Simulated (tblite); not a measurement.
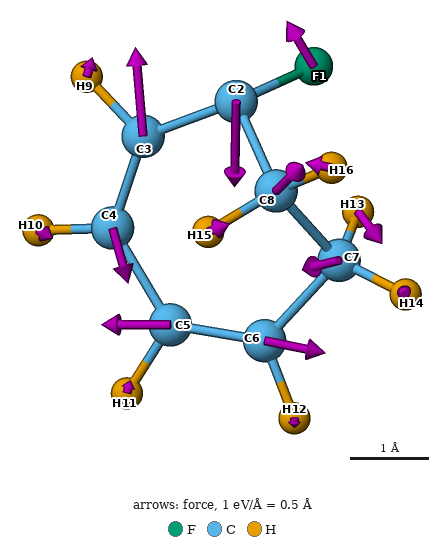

Starting geometry of C$_{7}$H$_{8}$F (multiplicity 2) with the computed forces as purple arrows. Style: ball-and-stick. Shown at a tilt.

The calculation used GFN2-xTB geometry optimisation, gas phase (tblite 0.8.0). 

> Is this structure relaxed? If not, where do the atoms go?

It isn't relaxed: the largest force vector, on C2, is 2.65 eV/Å. The final displacements follow the starting forces only in part (cosine between the two patterns 0.31). The energy falls by 1.795 eV in 71 geometry steps. F1 moves most after the best rigid fit: 1.57 Å. Largest moves by element: F 1.57 Å, H 0.64 Å, C 0.23 Å. Near-neighbour distances that change, for instance: C2–C3 1.482 → 1.356 Å, C3–C4 1.325 → 1.401 Å, C4–C5 1.465 → 1.406 Å, C5–C6 1.315 → 1.357 Å. Bond angles that change, for instance: C3–C2–C8 108.0° → 128.7°, C6–C7–C8 105.3° → 112.8°, H13–C7–H14 115.0° → 107.5°.

Run time: the GFN2-xTB geometry optimisation behind this (16 atoms in its input) took 0.42 s on one thread of Arm Neoverse V1, with a peak memory of 0.18 GiB. The host was shared, so the time is rough.
